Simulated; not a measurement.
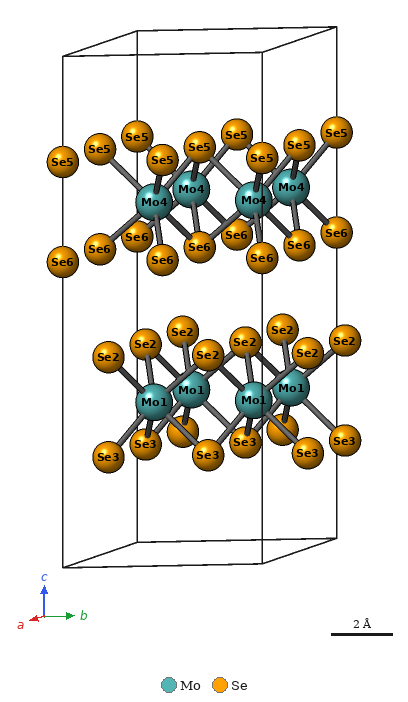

*The input geometry (ball-and-stick view of the 2 × 2 repeat of the cell, with the vacuum cut short, seen slightly off an axis; bonded neighbours outside the cell are drawn too; atoms are numbered from 1 in the order of the input).*

Near neighbours in the crystal (not all of them lie inside the picture): Mo has 6 Se at 2.53 Å; Se has 3 Mo at 2.53 Å.

Single-point calculation of MoSe$_{2}$ (part 1 of 2)

The run: single-point calculation of MoSe$_{2}$ (slab, 6 atoms in the cell). Method and program: DFT, HSE06, plane waves, PAW, no spin polarisation (unnamed code).

The geometry comes from this level: r2scan-rvv10. Figures and captions count atoms from 1; the log counts them from 0 in places.

The input
```yaml
crystal:
  lattice:
    - [3.3061080881, 0.0, 0.0]
    - [-1.653054044, 2.863173592, 0.0]
    - [0.0, 0.0, 44.2954452752]
  atoms:
    - { symbol: Mo, position: [0.3333333333, 0.6666666667, 0.2412402264] }
    - { symbol: Se, position: [0.6666666667, 0.3333333333, 0.278628787] }
    - { symbol: Se, position: [0.6666666667, 0.3333333333, 0.2038456784] }
    - { symbol: Mo, position: [0.3333333333, 0.6666666667, 0.3908789413] }
    - { symbol: Se, position: [0.0, 0.0, 0.4282734893] }
    - { symbol: Se, position: [0.0, 0.0, 0.3534903807] }
  periodic: [true, true, false]
kpoints:
  mp_grid: { grid: [6, 6, 1] }
  band_path:
    path: [[0.0, 0.0, 0.0], [0.5, 0.0, 0.0], [0.3333333333, 0.3333333333, 0.0]]
    npoints: 1
hamiltonian:
  xc: hse06
scf:
  occupations: { method: fixed }
  n_extra_bands: 5
output:
  forces: true
  stress: true
  eigenvalues: true
  write_density: true
  write_potential: true
  elf: true
  volumetric_format: npy
```

Log
```
Warning: output.stress: scf.convergence.dr2_threshold = 1e-7 eV (the SCF's general default) is looser than the 6e-10 eV advised for a printed stress (1e-10 eV for each atom of the cell: 6). What an SCF threshold leaves in a stress goes as its square root, and in the free energy as the threshold itself, and one threshold admits the most on a small cell: of the crystals measured, under no hybrid functional and no lock of the moments, on runs that ended without the residual-converged pass, on stresses that held no estimate of that error, the worst erred by over 100 MPa in a component at 1e-7 eV an atom and by under 5 at 1e-10. Set scf.convergence.dr2_threshold to 6e-10 eV or tighter. The threshold is an SCF's pass mark: one that does not reach it within its budget of iterations ends unconverged, or closes short of it on a stop that the run arms, and scf.convergence.dr2_threshold's page says what that costs each kind of run
Warning: output.stress: scf.exx.energy_threshold = 1e-6 eV is looser than the 6e-8 eV advised for a stress under a hybrid functional (1e-8 eV for each atom of the cell: 6). Every SCF of the exchange loop can meet its threshold on dr2 while the loop round them stops early: no threshold on dr2 bounds what that leaves in the stress. Set scf.exx.energy_threshold to 6e-8 eV or tighter. The threshold is the loop's pass mark: a loop that does not reach it within its budget of cycles ends unconverged, and scf.exx.energy_threshold's page has the law
scf.n_extra_bands = 5 over 46 filled bands (N_el = 92.0): the run solves 51 bands
Engine: dft, x86_64-unknown-linux-gnu
Pseudopotentials: kind: paw
Pseudopotential: Mo, paw, valence charge 14, recommended cutoff 420 eV (normal), Mo.paw
Pseudopotential: Se, paw, valence charge 16, recommended cutoff 420 eV (normal), Se.paw
Functional definition: HSE06
  parameter a = 0.25
  parameter omega = 0.11/bohr
  exchange = pbe_x - a*pbe_x_sr(omega) + a*exact_x_sr(omega)
  correlation = pbe_c
davidson cushion auto → on  (no smearing: the cushion is to keep the highest requested band from converging to the state above it; pin scf.eigensolver.cushion to override)
Crystal: 6 atoms, lattice volume = 419.299 Å³
Basis set: ecut = 420 eV, 8333 PW (Γ), exchange–correlation on 48×48×600 points (8 copies of the dense FFT grid, shifted against one another)
Bands: 51, of which v1, the nominal top of the filled ones, is band 46 counted from 1 (45 counted from 0)
Symmetry: 12 space group operations
Space group: P-3m1 (ITA 164), of the structure as read, at distance tolerance 7.5e-5 Å
k-points: 7 of 36
Non-local potential: Mo, projectors of the file, l = 0: 3, l = 1: 2, l = 2: 2, l = 3: 1
Non-local potential: Se, projectors of the file, l = 0: 2, l = 1: 2, l = 2: 3, l = 3: 1
PAW form: soft (Blöchl's): semilocal exchange-correlation on the pseudo side does not see the compensation charge
PAW frozen core: Mo, regenerated for the run's functional, and the local potential with it (the file was generated under x = pbe(κ = 0.804, μ = 0.2195149727645171), c = pbe(β = 0.06672455060314922))
PAW frozen core: Se, regenerated for the run's functional, and the local potential with it (the file was generated under x = pbe(κ = 0.804, μ = 0.2195149727645171), c = pbe(β = 0.06672455060314922))
PAW one-centre angular grid: Mo, 590 points (default); XC on 64 Gauss nodes
PAW one-centre angular grid: Se, 590 points (default); XC on 64 Gauss nodes
Initial density: superposition of atomic densities (neutral atoms: chi_scale 0, normalization atom), corrected by the library's trained network
Initial wavefunctions: pseudopotential atomic-orbital guess
Functional: x = pbe(κ = 0.804, μ = 0.2195149727645171), c = pbe(β = 0.06672455060314922), warm-up for x = pbe(κ = 0.804, μ = 0.2195149727645171) + 0.25 (exact − pbe) at short range (hse, ω = 0.20786987370883472 Å⁻¹), c = pbe(β = 0.06672455060314922); HSE06 as pw.x's `hse` composes it (authors' and Libxc's form: `xc: wpbeh`)
SCF iter   1: F=—  HF=-31792.398770 eV  |F-HF|=—  |Δ(HF+E_count)|=         —  Δρ=2.90e-3  dr2=9.33e-2  ethr=1.77e-3  ⟨swp⟩=6.1  Hψ=1530  notcnv=0
preconditioner: auto → none  [insulator: Δε(μ)=1.251 eV  Ē_g=7.225 eV  n_scr=28 (ndim 8)  ℏωp=10.9 eV  f_vac=0.697]
SCF iter   2: F=—  HF=-31792.568053 eV  |F-HF|=—  |Δ(HF+E_count)|=   1.69e-1  Δρ=5.81e-3  dr2=1.95e0  ethr=1.01e-4  ⟨swp⟩=5.9  Hψ=1030  notcnv=0  defer=1
iter 3 solved again at ethr=1.00e-5 eV; its pass at ethr=1.01e-4 eV (dr2=9.21e-3 eV) is discarded
SCF iter   3: F=—  HF=-31792.404983 eV  |F-HF|=—  |Δ(HF+E_count)|=   1.63e-1  Δρ=1.31e-3  dr2=9.29e-3  ethr=1.00e-5  ⟨swp⟩=2.7  Hψ=1728  notcnv=0
SCF iter   4: F=—  HF=-31792.412163 eV  |F-HF|=—  |Δ(HF+E_count)|=   7.18e-3  Δρ=1.65e-3  dr2=3.85e-2  ethr=1.00e-5  ⟨swp⟩=4.0  Hψ=926  notcnv=0  recentre
SCF iter   5: F=-31792.407672 eV  HF=-31792.407609 eV  |F-HF|=6.28e-5  |Δ(HF+E_count)|=   4.55e-3  Δρ=2.45e-4  dr2=1.16e-4  ethr=1.00e-5  ⟨swp⟩=4.0  Hψ=906  notcnv=0
SCF 1 stopped early in 5 iterations: F = -31792.407672 eV  dr2 = 1.16e-4
  greatest PAW one-centre occupation: 1.000 electrons in one spin orbital (limit 2), on the Se atom at site 5 (counted from 0), in its partial waves of l = 2
Initial density: handed on by an earlier stage of this run
Initial wavefunctions: those handed on with the density
Functional: x = pbe(κ = 0.804, μ = 0.2195149727645171) + 0.25 (exact − pbe) at short range (hse, ω = 0.20786987370883472 Å⁻¹), c = pbe(β = 0.06672455060314922); HSE06 as pw.x's `hse` composes it (authors' and Libxc's form: `xc: wpbeh`)
Exchange kernel: α = 0.2500, screened, ω = 0.2079 Å⁻¹, Wigner–Seitz truncation, v(0) = 1045.2754 eV·Å³, q-mesh 6×6×1, nearest image of the exchange supercell L = 19.84 Å, pair-density grid 20×20×300, without the augmentation charges, whose exchange is taken in its separable form by FFT convolution over the k-point mesh (the finest that the files' search goes to), smooth part of the exact exchange by density-matrix convolution in up to 9.88 GiB of GPU memory as planned if the GPU has room (build and FFT work areas not counted)
Frozen-core exchange: fock
SCF iter   1: F=—  HF=-31802.351031 eV  |F-HF|=—  |Δ(HF+E_count)|=         —  Δρ=5.98e-3  dr2=3.33e-1  ethr=1.26e-6  ⟨swp⟩=7.4  Hψ=1931  notcnv=0
preconditioner: auto → none  [insulator: Δε(μ)=1.829 eV  Ē_g=8.536 eV  n_scr=28 (ndim 8)  ℏωp=10.9 eV  f_vac=0.697]
SCF iter   2: F=—  HF=-31802.447967 eV  |F-HF|=—  |Δ(HF+E_count)|=   9.69e-2  Δρ=8.77e-3  dr2=1.13e0  ethr=1.26e-6  ⟨swp⟩=6.0  Hψ=1646  notcnv=0  recentre
SCF iter   3: F=—  HF=-31802.291170 eV  |F-HF|=—  |Δ(HF+E_count)|=   1.57e-1  Δρ=2.88e-3  dr2=6.38e-2  ethr=1.26e-6  ⟨swp⟩=6.0  Hψ=1584  notcnv=0
SCF iter   4: F=—  HF=-31802.298086 eV  |F-HF|=—  |Δ(HF+E_count)|=   6.92e-3  Δρ=1.30e-3  dr2=1.35e-2  ethr=1.26e-6  ⟨swp⟩=4.0  Hψ=1256  notcnv=0
SCF iter   5: F=—  HF=-31802.295677 eV  |F-HF|=—  |Δ(HF+E_count)|=   2.41e-3  Δρ=3.90e-4  dr2=7.41e-4  ethr=1.26e-6  ⟨swp⟩=4.0  Hψ=1181  notcnv=0
SCF iter   6: F=—  HF=-31802.298317 eV  |F-HF|=—  |Δ(HF+E_count)|=   2.64e-3  Δρ=4.59e-4  dr2=2.49e-3  ethr=2.71e-7  ⟨swp⟩=4.0  Hψ=1078  notcnv=0
SCF iter   7: F=-31802.297900 eV  HF=-31802.297904 eV  |F-HF|=4.26e-6  |Δ(HF+E_count)|=   4.13e-4  Δρ=2.61e-5  dr2=1.05e-5  ethr=2.71e-7  ⟨swp⟩=3.7  Hψ=995  notcnv=0
SCF 2 stopped early in 7 iterations: F = -31802.297900 eV  dr2 = 1.05e-5
  Residual-converged pass: ⟨swp⟩=7.4  Hψ=1698  notcnv=0  reapply=1  max |occ|·‖R‖ = 6.5e-6 eV (tolerance 6.7e-6 eV)  dr2=1.04e-5  dr2_onsite=1.37e-7  max |Δocc| = 0.0e0
hybrid outer 1: dexx = +2.882e-2 eV, tail = 2.42e-4 eV
Exchange kernel: α = 0.2500, screened, ω = 0.2079 Å⁻¹, Wigner–Seitz truncation, v(0) = 1045.2754 eV·Å³, q-mesh 6×6×1, nearest image of the exchange supercell L = 19.84 Å, pair-density grid 20×20×300, without the augmentation charges, whose exchange is taken in its separable form by FFT convolution over the k-point mesh (the finest that the files' search goes to), smooth part of the exact exchange by density-matrix convolution in up to 9.88 GiB of GPU memory as planned if the GPU has room (build and FFT work areas not counted)
Frozen-core exchange: fock
SCF iter   1: F=—  HF=-31802.298525 eV  |F-HF|=—  |Δ(HF+E_count)|=         —  Δρ=4.29e-5  dr2=1.46e-5  ethr=1.32e-6  ⟨swp⟩=2.1  Hψ=793  notcnv=0
preconditioner: auto → none  [insulator: Δε(μ)=1.754 eV  Ē_g=8.415 eV  n_scr=28 (ndim 8)  ℏωp=10.9 eV  f_vac=0.697]
SCF iter   2: F=—  HF=-31802.298528 eV  |F-HF|=—  |Δ(HF+E_count)|=   2.56e-6  Δρ=1.59e-5  dr2=1.11e-6  ethr=1.16e-8  ⟨swp⟩=4.0  Hψ=1246  notcnv=0
SCF iter   3: F=—  HF=-31802.298532 eV  |F-HF|=—  |Δ(HF+E_count)|=   4.24e-6  Δρ=8.18e-6  dr2=5.68e-7  ethr=5.37e-10  ⟨swp⟩=4.7  Hψ=1183  notcnv=0
SCF iter   4: F=—  HF=-31802.298532 eV  |F-HF|=—  |Δ(HF+E_count)|=   8.80e-8  Δρ=1.48e-6  dr2=1.26e-7  ethr=5.37e-10  ⟨swp⟩=3.0  Hψ=830  notcnv=0
SCF iter   5: F=—  HF=-31802.298532 eV  |F-HF|=—  |Δ(HF+E_count)|=   4.44e-7  Δρ=2.24e-6  dr2=5.10e-8  ethr=7.29e-11  ⟨swp⟩=5.7  Hψ=980  notcnv=0  defer=2
SCF iter   6: F=—  HF=-31802.298532 eV  |F-HF|=—  |Δ(HF+E_count)|=   9.52e-9  Δρ=3.11e-7  dr2=1.22e-8  ethr=5.10e-11  ⟨swp⟩=3.0  Hψ=845  notcnv=0
SCF iter   7: F=—  HF=-31802.298532 eV  |F-HF|=—  |Δ(HF+E_count)|=   6.33e-8  Δρ=8.00e-7  dr2=1.98e-8  ethr=2.74e-12 (applied; sched 1.59e-12)  ⟨swp⟩=6.4  Hψ=1182  notcnv=0  defer=3
SCF iter   8: F=—  HF=-31802.298532 eV  |F-HF|=—  |Δ(HF+E_count)|=   4.63e-9  Δρ=9.95e-7  dr2=6.24e-8  ethr=2.48e-12 (applied; sched 1.59e-12)  ⟨swp⟩=4.6  Hψ=1097  notcnv=0  recentre
SCF iter   9: F=—  HF=-31802.298532 eV  |F-HF|=—  |Δ(HF+E_count)|=   6.91e-9  Δρ=9.93e-8  dr2=2.30e-9  ethr=2.34e-12 (applied; sched 1.59e-12)  ⟨swp⟩=4.3  Hψ=1008  notcnv=0
SCF iter  10: F=-31802.298532 eV  HF=-31802.298532 eV  |F-HF|=8.08e-10  |Δ(HF+E_count)|=   9.05e-9  Δρ=2.53e-7  dr2=3.91e-10  ethr=2.24e-12 (applied; sched 1.00e-12)  ⟨swp⟩=6.6  Hψ=927  notcnv=0
SCF 3 converged in 10 iterations: F = -31802.298532 eV  dr2 = 3.91e-10
  Residual-converged pass: ⟨swp⟩=3.9  Hψ=936  notcnv=0  max |occ|·‖R‖ = 7.5e-7 eV (tolerance 7.7e-7 eV)  dr2=3.93e-10  dr2_onsite=1.22e-11  max |Δocc| = 0.0e0
hybrid outer 2: dexx = +7.547e-6 eV, tail = 9.83e-8 eV, Δε = 2.63e-3 eV (about 9.34e-5 eV left of the loop's levels), ΔF = 8.04e-3 eV/Å (tail 1.22e-3)
Exchange kernel: α = 0.2500, screened, ω = 0.2079 Å⁻¹, Wigner–Seitz truncation, v(0) = 1045.2754 eV·Å³, q-mesh 6×6×1, nearest image of the exchange supercell L = 19.84 Å, pair-density grid 20×20×300, without the augmentation charges, whose exchange is taken in its separable form by FFT convolution over the k-point mesh (the finest that the files' search goes to), smooth part of the exact exchange by density-matrix convolution in up to 9.88 GiB of GPU memory as planned if the GPU has room (build and FFT work areas not counted)
Frozen-core exchange: fock
SCF iter   1: F=—  HF=-31802.298533 eV  |F-HF|=—  |Δ(HF+E_count)|=         —  Δρ=1.27e-6  dr2=4.31e-9  ethr=5.34e-10  ⟨swp⟩=4.4  Hψ=829  notcnv=0
preconditioner: auto → none  [insulator: Δε(μ)=1.755 eV  Ē_g=8.416 eV  n_scr=28 (ndim 8)  ℏωp=10.9 eV  f_vac=0.697]
SCF iter   2: F=—  HF=-31802.298533 eV  |F-HF|=—  |Δ(HF+E_count)|=   2.76e-9  Δρ=9.29e-7  dr2=7.92e-9  ethr=4.44e-12  ⟨swp⟩=5.4  Hψ=1354  notcnv=0
SCF iter   3: F=—  HF=-31802.298533 eV  |F-HF|=—  |Δ(HF+E_count)|=  2.98e-10  Δρ=6.65e-7  dr2=6.68e-9  ethr=4.44e-12  ⟨swp⟩=5.1  Hψ=939  notcnv=0  defer=2
SCF iter   4: F=—  HF=-31802.298533 eV  |F-HF|=—  |Δ(HF+E_count)|=  2.98e-10  Δρ=4.44e-7  dr2=2.46e-9  ethr=4.44e-12  ⟨swp⟩=4.6  Hψ=880  notcnv=0  defer=2
SCF iter   5: F=-31802.298533 eV  HF=-31802.298533 eV  |F-HF|=2.36e-10  |Δ(HF+E_count)|=  8.04e-10  Δρ=1.47e-7  dr2=9.96e-11  ethr=2.61e-12  ⟨swp⟩=5.1  Hψ=848  notcnv=0  defer=1
SCF 4 converged in 5 iterations: F = -31802.298533 eV  dr2 = 9.96e-11
  Residual-converged pass: ⟨swp⟩=3.7  Hψ=884  notcnv=0  max |occ|·‖R‖ = 9.2e-7 eV (tolerance 9.3e-7 eV)  dr2=9.22e-11  dr2_onsite=4.26e-12  max |Δocc| = 0.0e0
```

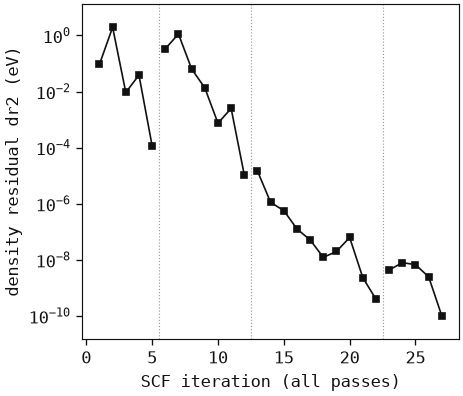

*Convergence of the self-consistent field: density residual dr2 against the SCF iteration. The run starts with a semilocal functional; after that each stretch between dotted lines is one SCF of the hybrid functional between two exact rebuilds of the exchange operator by the outer loop. Early passes are stopped at a loose threshold.*

The passes take 5, 7, 10 and 5 iterations.

Timing: the HSE06 single point behind this (6 atoms in its input) took 1.9 min of wall time on one NVIDIA H100 GPU, with 2 threads of AMD EPYC 7R13 (Zen 3). The host was shared, and the unnamed code was a development build.
